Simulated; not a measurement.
Geometry relaxation of ReC₃ (part 1 of 3)

ReC₃ (8 atoms in the cell), computed with DFT PBE, scalar-relativistic, plane waves, PAW, no spin polarisation.

The structure was made by a generator, so it may or may not be a known phase. Figures and captions count atoms from 1; the log counts them from 0 in places.

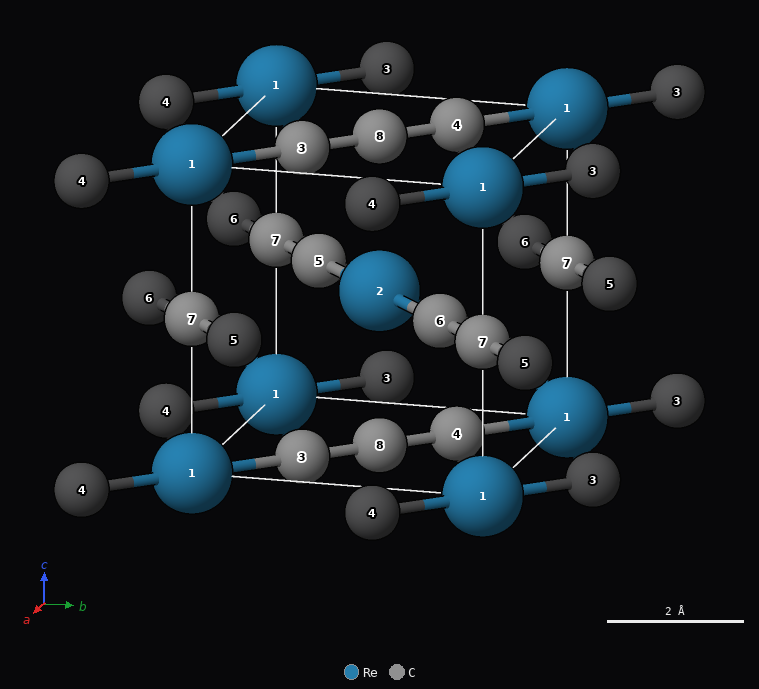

Fig. 1: The input geometry (ball-and-stick view of the cell of the calculation, seen slightly off an axis; neighbours outside the cell are drawn fainter; atoms are numbered from 1 in the order of the input). An atom can appear more than once, as a periodic image.

**Key numbers**

| quantity | value |
| --- | --- |
| outcome | converged |
| space group (tolerance 0.01 Å) | P4₂/mnm (136) |
| electrons treated | 54 |
| free energy | −23229.5003 eV |
| Fermi energy | 10.967 eV |
| gap on the k-point mesh | none (metallic) |
| pressure | 0.00 GPa |
| final volume | 92.70 Å³ |
| largest force (length of the vector) at the end | under 0.001 eV/Å |
| final cell | a = 4.803 Å, b = 4.803 Å, c = 4.019 Å, α = 90.00°, β = 90.00°, γ = 90.00° |
| hardware | 1 thread of AMD EPYC (Zen 3), 189 GiB of memory available, shared host |
| wall time | 73 s |
| peak memory | 0.4 GiB |

**Notes**

Spin–orbit coupling is left out, which matters for Re.

**The input**
```yaml
crystal:
  lattice:
    - [4.45245856, 0.0, 0.0]
    - [0.0, 4.45245856, 0.0]
    - [0.0, 0.0, 4.71817304]
  atoms:
    - { symbol: Re, position: [0.0, 0.0, 0.0] }
    - { symbol: Re, position: [0.5, 0.5, 0.5] }
    - { symbol: C, position: [0.7059789, 0.2940211, 0.0] }
    - { symbol: C, position: [0.2940211, 0.7059789, 0.0] }
    - { symbol: C, position: [0.2059789, 0.2059789, 0.5] }
    - { symbol: C, position: [0.7940211, 0.7940211, 0.5] }
    - { symbol: C, position: [0.0, 0.0, 0.5] }
    - { symbol: C, position: [0.5, 0.5, 0.0] }
basis:
  ecutwfc: 420
kpoints:
  mp_grid: { grid: [4, 4, 4] }
hamiltonian:
  xc: pbe
scf:
  occupations: { method: gaussian, width: 0.1 }
  lower_state_search: "off"
output:
  forces: true
  stress: true
  eigenvalues: true
relax:
  adjacent_minimum: "off"
  f_tol: 0.04
  max_steps: 70
  cell: { stress_tol: 0.4 }
```

Command:
```bash
dft run input.yaml --threads 1 --pin off --max-ram 2560MiB --backend cpu --events-out ev --progress --plain --runs-dir out
```

**The program's output**
```
Engine: dft, x86_64-unknown-linux-gnu
Pseudopotentials: kind: paw
Pseudopotential: Re, paw, valence charge 15, recommended cutoff 420 eV (normal), Re.paw
Pseudopotential: C, paw, valence charge 4, recommended cutoff 420 eV (normal), C.paw
Functional definition: PBE
  parameter kappa = 0.804
  parameter beta = 0.06672455060314922
  exchange = pbe_x(kappa = kappa, mu = beta*pi^2/3)
  correlation = pbe_c(beta = beta)
Crystal: 8 atoms, lattice volume = 93.535 Å³
Basis set: ecut = 420 eV, 1831 PW (Γ), exchange–correlation on 60×60×64 points (8 copies of the dense FFT grid, shifted against one another)
Bands: 35, of which v1, the nominal top of the filled ones, is band 27 counted from 1 (26 counted from 0)
Symmetry: 16 space group operations
Space group: P42/mnm (ITA 136), of the structure as read, at distance tolerance 4.5e-5 Å
k-points: 18 of 64
Non-local potential: Re, projectors of the file, l = 0: 3, l = 1: 2, l = 2: 2, l = 3: 1
Non-local potential: C, projectors of the file, l = 0: 2, l = 1: 2, l = 2: 1
PAW form: soft (Blöchl's): semilocal exchange-correlation on the pseudo side does not see the compensation charge
PAW one-centre angular grid: Re, 590 points (default); XC on 64 Gauss nodes
PAW one-centre angular grid: C, 110 points (default); XC on 64 Gauss nodes
Initial density: superposition of atomic densities (neutral atoms: chi_scale 0, normalization atom), corrected by the library's trained network
Initial wavefunctions: pseudopotential atomic-orbital guess
Functional: x = pbe(κ = 0.804, μ = 0.2195149727645171), c = pbe(β = 0.06672455060314922)
SCF iter   1: F=—  HF=-23226.800425 eV  |F-HF|=—  |Δ(HF+E_count)|=         —  Δρ=1.71e-2  dr2=2.19e-1  ethr=1.77e-3  ⟨swp⟩=5.8  Hψ=2572  notcnv=0  defer=3
preconditioner: auto → Kerker (q_TF=auto, 2.490 Å⁻¹)  [metal: Δε(μ)=0.031 eV  Ē_g=8.687 eV  σ=0.100 eV  W_gap=0.17  n_scr=26 (ndim 8)  ℏωp=23.7 eV  f_vac=0.000  D(μ)=16.33/eV (n_scr^D=260)]
SCF iter   2: F=—  HF=-23226.776921 eV  |F-HF|=—  |Δ(HF+E_count)|=   2.35e-2  Δρ=8.52e-3  dr2=5.64e-2  ethr=4.06e-4  ⟨swp⟩=1.0  Hψ=774  notcnv=0  defer=5
SCF iter   3: F=—  HF=-23226.772838 eV  |F-HF|=—  |Δ(HF+E_count)|=   4.08e-3  Δρ=1.56e-3  dr2=2.67e-3  ethr=1.04e-4  ⟨swp⟩=2.5  Hψ=852  notcnv=0  defer=5
SCF iter   4: F=—  HF=-23226.773064 eV  |F-HF|=—  |Δ(HF+E_count)|=   2.25e-4  Δρ=3.21e-4  dr2=7.64e-5  ethr=4.95e-6  ⟨swp⟩=2.6  Hψ=870  notcnv=0  defer=5
SCF iter   5: F=—  HF=-23226.773319 eV  |F-HF|=—  |Δ(HF+E_count)|=   2.56e-4  Δρ=9.34e-5  dr2=6.08e-6  ethr=1.42e-7  ⟨swp⟩=2.4  Hψ=1023  notcnv=0  defer=5
SCF iter   6: F=—  HF=-23226.773323 eV  |F-HF|=—  |Δ(HF+E_count)|=   3.56e-6  Δρ=2.50e-5  dr2=5.26e-7  ethr=1.13e-8  ⟨swp⟩=2.1  Hψ=860  notcnv=0  defer=5
SCF iter   7: F=-23226.773323 eV  HF=-23226.773323 eV  |F-HF|=9.24e-9  |Δ(HF+E_count)|=   3.79e-7  Δρ=5.79e-6  dr2=1.79e-8  ethr=1.85e-10  ⟨swp⟩=10.1  Hψ=2934  notcnv=0
SCF 1 converged in 7 iterations: F = -23226.773323 eV  dr2 = 1.79e-8
  greatest PAW one-centre occupation: 0.999 electrons in one spin orbital (limit 2), on the Re atom at site 1 (counted from 0), in its partial waves of l = 0
relax step   1: F+E_penalty+E_count = -23226.77332338 eV  Δ(F+E_penalty+E_count) = +0.000e0 eV  max|allowed force component| = 9.476e-1 eV/Å  Δτ_max = 0.0000 Å  P = +18.185 GPa  Ω = 93.535 Å³  (7 SCF iters, dr2 threshold 1.00e-7 eV, accepted)
Crystal: 8 atoms, lattice volume = 95.596 Å³
Basis set: ecut = 420 eV, 1863 PW (Γ), exchange–correlation on 60×60×64 points (8 copies of the dense FFT grid, shifted against one another)
Initial density: handed on by an earlier stage of this run
Initial wavefunctions: those handed on with the density
iter 1 solved again at ethr=8.39e-4 eV; its pass at ethr=3.10e-3 eV (dr2=4.53e-1 eV) is discarded
SCF iter   1: F=—  HF=-23228.548531 eV  |F-HF|=—  |Δ(HF+E_count)|=         —  Δρ=2.26e-2  dr2=4.63e-1  ethr=8.39e-4  ⟨swp⟩=1.1  Hψ=3521  notcnv=0
preconditioner: auto → Kerker (q_TF=auto, 2.481 Å⁻¹)  [metal: Δε(μ)=0.007 eV  Ē_g=8.624 eV  σ=0.100 eV  W_gap=0.04  n_scr=26 (ndim 8)  ℏωp=23.4 eV  f_vac=0.000  D(μ)=9.52/eV (n_scr^D=122)]
SCF iter   2: F=—  HF=-23228.455409 eV  |F-HF|=—  |Δ(HF+E_count)|=   9.31e-2  Δρ=1.20e-2  dr2=1.14e-1  ethr=8.39e-4  ⟨swp⟩=1.9  Hψ=660  notcnv=0
SCF iter   3: F=—  HF=-23228.423528 eV  |F-HF|=—  |Δ(HF+E_count)|=   3.19e-2  Δρ=2.61e-3  dr2=5.73e-3  ethr=2.11e-4  ⟨swp⟩=2.1  Hψ=1001  notcnv=0
SCF iter   4: F=—  HF=-23228.423153 eV  |F-HF|=—  |Δ(HF+E_count)|=   3.75e-4  Δρ=6.56e-4  dr2=3.23e-4  ethr=1.06e-5  ⟨swp⟩=1.4  Hψ=803  notcnv=0  defer=1
SCF iter   5: F=—  HF=-23228.423164 eV  |F-HF|=—  |Δ(HF+E_count)|=   1.15e-5  Δρ=1.99e-4  dr2=3.32e-5  ethr=5.98e-7  ⟨swp⟩=2.2  Hψ=946  notcnv=0  defer=1
SCF iter   6: F=—  HF=-23228.423179 eV  |F-HF|=—  |Δ(HF+E_count)|=   1.53e-5  Δρ=4.60e-5  dr2=2.44e-6  ethr=6.14e-8  ⟨swp⟩=2.3  Hψ=919  notcnv=0  defer=1
SCF iter   7: F=-23228.423181 eV  HF=-23228.423181 eV  |F-HF|=1.65e-8  |Δ(HF+E_count)|=   1.21e-6  Δρ=1.46e-5  dr2=1.94e-7  ethr=1.48e-9  ⟨swp⟩=7.6  Hψ=2653  notcnv=0
the search or the solves at the SCF's close seem to have found levels that the self-consistency loop had missed (the run counts 1). By its estimate they hold under 1e-12 electrons; where the run keeps them, the occupations were computed again with them
SCF 2 converged in 7 iterations: F = -23228.423181 eV  dr2 = 1.94e-7
  greatest PAW one-centre occupation: 0.999 electrons in one spin orbital (limit 2), on the Re atom at site 0 (counted from 0), in its partial waves of l = 0
relax step   2: F+E_penalty+E_count = -23228.42318072 eV  Δ(F+E_penalty+E_count) = -1.650e0 eV  max|allowed force component| = 3.511e-2 eV/Å  Δτ_max = 0.0223 Å  P = +1.455 GPa  Ω = 95.596 Å³  energy of the carried Pulay correction = -4.715e-3 eV  (7 SCF iters, dr2 threshold 8.00e-7 eV, accepted)
Crystal: 8 atoms, lattice volume = 93.472 Å³
Basis set: ecut = 420 eV, 1839 PW (Γ), exchange–correlation on 60×60×64 points (8 copies of the dense FFT grid, shifted against one another)
iter 1 solved again at ethr=2.40e-4 eV; its pass at ethr=3.10e-3 eV (dr2=1.29e-1 eV) is discarded
SCF iter   1: F=—  HF=-23229.139477 eV  |F-HF|=—  |Δ(HF+E_count)|=         —  Δρ=1.44e-2  dr2=1.32e-1  ethr=2.40e-4  ⟨swp⟩=1.1  Hψ=3579  notcnv=0
preconditioner: auto → Kerker (q_TF=auto, 2.490 Å⁻¹)  [metal: Δε(μ)=0.048 eV  Ē_g=8.927 eV  σ=0.100 eV  W_gap=0.26  n_scr=26 (ndim 8)  ℏωp=23.7 eV  f_vac=0.000  D(μ)=7.73/eV (n_scr^D=84)]
SCF iter   2: F=—  HF=-23229.112557 eV  |F-HF|=—  |Δ(HF+E_count)|=   2.69e-2  Δρ=7.41e-3  dr2=3.38e-2  ethr=2.40e-4  ⟨swp⟩=1.4  Hψ=658  notcnv=0
SCF iter   3: F=—  HF=-23229.102282 eV  |F-HF|=—  |Δ(HF+E_count)|=   1.03e-2  Δρ=9.31e-4  dr2=9.07e-4  ethr=6.26e-5  ⟨swp⟩=2.7  Hψ=1020  notcnv=0
SCF iter   4: F=—  HF=-23229.102131 eV  |F-HF|=—  |Δ(HF+E_count)|=   1.51e-4  Δρ=2.81e-4  dr2=6.90e-5  ethr=1.68e-6  ⟨swp⟩=2.1  Hψ=923  notcnv=0
SCF iter   5: F=—  HF=-23229.102005 eV  |F-HF|=—  |Δ(HF+E_count)|=   1.26e-4  Δρ=7.46e-5  dr2=6.99e-6  ethr=1.28e-7  ⟨swp⟩=2.4  Hψ=1013  notcnv=0
SCF iter   6: F=-23229.102009 eV  HF=-23229.102008 eV  |F-HF|=3.25e-7  |Δ(HF+E_count)|=   2.92e-6  Δρ=2.20e-5  dr2=6.21e-7  ethr=1.48e-9  ⟨swp⟩=7.1  Hψ=2877  notcnv=0
SCF 3 converged in 6 iterations: F = -23229.102009 eV  dr2 = 6.21e-7
  greatest PAW one-centre occupation: 1.000 electrons in one spin orbital (limit 2), on the Re atom at site 1 (counted from 0), in its partial waves of l = 0
relax step   3: F+E_penalty+E_count = -23229.10200863 eV  Δ(F+E_penalty+E_count) = -6.788e-1 eV  max|allowed force component| = 8.145e-2 eV/Å  Δτ_max = 0.0048 Å  P = +0.562 GPa  Ω = 93.472 Å³  energy of the carried Pulay correction = +1.452e-4 eV  (6 SCF iters, dr2 threshold 8.00e-7 eV, accepted)
Crystal: 8 atoms, lattice volume = 91.039 Å³
Basis set: ecut = 420 eV, 1781 PW (Γ), exchange–correlation on 60×60×64 points (8 copies of the dense FFT grid, shifted against one another)
iter 1 solved again at ethr=3.38e-4 eV; its pass at ethr=3.10e-3 eV (dr2=1.82e-1 eV) is discarded
SCF iter   1: F=—  HF=-23229.502726 eV  |F-HF|=—  |Δ(HF+E_count)|=         —  Δρ=1.65e-2  dr2=1.89e-1  ethr=3.38e-4  ⟨swp⟩=1.0  Hψ=3509  notcnv=0
preconditioner: auto → Kerker (q_TF=auto, 2.501 Å⁻¹)  [metal: Δε(μ)=0.023 eV  Ē_g=9.256 eV  σ=0.100 eV  W_gap=0.13  n_scr=26 (ndim 8)  ℏωp=24.0 eV  f_vac=0.000  D(μ)=9.06/eV (n_scr^D=112)]
SCF iter   2: F=—  HF=-23229.460077 eV  |F-HF|=—  |Δ(HF+E_count)|=   4.26e-2  Δρ=8.69e-3  dr2=5.29e-2  ethr=3.38e-4  ⟨swp⟩=1.4  Hψ=672  notcnv=0
SCF iter   3: F=—  HF=-23229.441777 eV  |F-HF|=—  |Δ(HF+E_count)|=   1.83e-2  Δρ=1.07e-3  dr2=1.26e-3  ethr=9.80e-5  ⟨swp⟩=2.6  Hψ=1074  notcnv=0
SCF iter   4: F=—  HF=-23229.441589 eV  |F-HF|=—  |Δ(HF+E_count)|=   1.88e-4  Δρ=3.45e-4  dr2=1.06e-4  ethr=2.33e-6  ⟨swp⟩=2.2  Hψ=981  notcnv=0
SCF iter   5: F=—  HF=-23229.441348 eV  |F-HF|=—  |Δ(HF+E_count)|=   2.41e-4  Δρ=8.60e-5  dr2=1.08e-5  ethr=1.96e-7  ⟨swp⟩=2.4  Hψ=958  notcnv=0
SCF iter   6: F=—  HF=-23229.441353 eV  |F-HF|=—  |Δ(HF+E_count)|=   4.78e-6  Δρ=2.80e-5  dr2=9.29e-7  ethr=2.00e-8  ⟨swp⟩=2.3  Hψ=896  notcnv=0
SCF iter   7: F=-23229.441354 eV  HF=-23229.441353 eV  |F-HF|=1.77e-8  |Δ(HF+E_count)|=   8.30e-7  Δρ=6.17e-6  dr2=2.98e-8  ethr=1.48e-9  ⟨swp⟩=6.3  Hψ=2514  notcnv=0
SCF 4 converged in 7 iterations: F = -23229.441354 eV  dr2 = 2.98e-8
relax step   4: F+E_penalty+E_count = -23229.44135352 eV  Δ(F+E_penalty+E_count) = -3.393e-1 eV  max|allowed force component| = 3.614e-2 eV/Å  Δτ_max = 0.0066 Å  P = +3.978 GPa  Ω = 91.039 Å³  energy of the carried Pulay correction = +5.851e-3 eV  (7 SCF iters, dr2 threshold 8.00e-7 eV, accepted)
Crystal: 8 atoms, lattice volume = 91.949 Å³
Basis set: ecut = 420 eV, 1797 PW (Γ), exchange–correlation on 60×60×64 points (8 copies of the dense FFT grid, shifted against one another)
iter 1 solved again at ethr=3.52e-5 eV; its pass at ethr=3.10e-3 eV (dr2=1.90e-2 eV) is discarded
SCF iter   1: F=—  HF=-23229.470764 eV  |F-HF|=—  |Δ(HF+E_count)|=         —  Δρ=4.39e-3  dr2=2.05e-2  ethr=3.52e-5  ⟨swp⟩=1.6  Hψ=3043  notcnv=0
preconditioner: auto → Kerker (q_TF=auto, 2.497 Å⁻¹)  [metal: Δε(μ)=0.032 eV  Ē_g=9.192 eV  σ=0.100 eV  W_gap=0.18  n_scr=26 (ndim 8)  ℏωp=23.9 eV  f_vac=0.000  D(μ)=9.02/eV (n_scr^D=112)]
SCF iter   2: F=—  HF=-23229.467507 eV  |F-HF|=—  |Δ(HF+E_count)|=   3.26e-3  Δρ=2.38e-3  dr2=6.04e-3  ethr=3.52e-5  ⟨swp⟩=1.1  Hψ=642  notcnv=0
SCF iter   3: F=—  HF=-23229.465868 eV  |F-HF|=—  |Δ(HF+E_count)|=   1.64e-3  Δρ=4.77e-4  dr2=1.84e-4  ethr=1.12e-5  ⟨swp⟩=2.3  Hψ=919  notcnv=0
SCF iter   4: F=—  HF=-23229.465473 eV  |F-HF|=—  |Δ(HF+E_count)|=   3.96e-4  Δρ=1.64e-4  dr2=2.04e-5  ethr=3.40e-7  ⟨swp⟩=2.2  Hψ=950  notcnv=0
SCF iter   5: F=—  HF=-23229.465476 eV  |F-HF|=—  |Δ(HF+E_count)|=   3.00e-6  Δρ=4.81e-5  dr2=2.68e-6  ethr=3.78e-8  ⟨swp⟩=2.1  Hψ=914  notcnv=0
SCF iter   6: F=-23229.465476 eV  HF=-23229.465476 eV  |F-HF|=4.38e-8  |Δ(HF+E_count)|=   4.79e-7  Δρ=1.39e-5  dr2=2.45e-7  ethr=1.48e-9  ⟨swp⟩=5.6  Hψ=2497  notcnv=0
SCF 5 converged in 6 iterations: F = -23229.465476 eV  dr2 = 2.45e-7
relax step   5: F+E_penalty+E_count = -23229.46547634 eV  Δ(F+E_penalty+E_count) = -2.412e-2 eV  max|allowed force component| = 5.422e-2 eV/Å  Δτ_max = 0.0046 Å  P = +1.593 GPa  Ω = 91.949 Å³  energy of the carried Pulay correction = +3.700e-3 eV  (6 SCF iters, dr2 threshold 8.00e-7 eV, accepted)
```
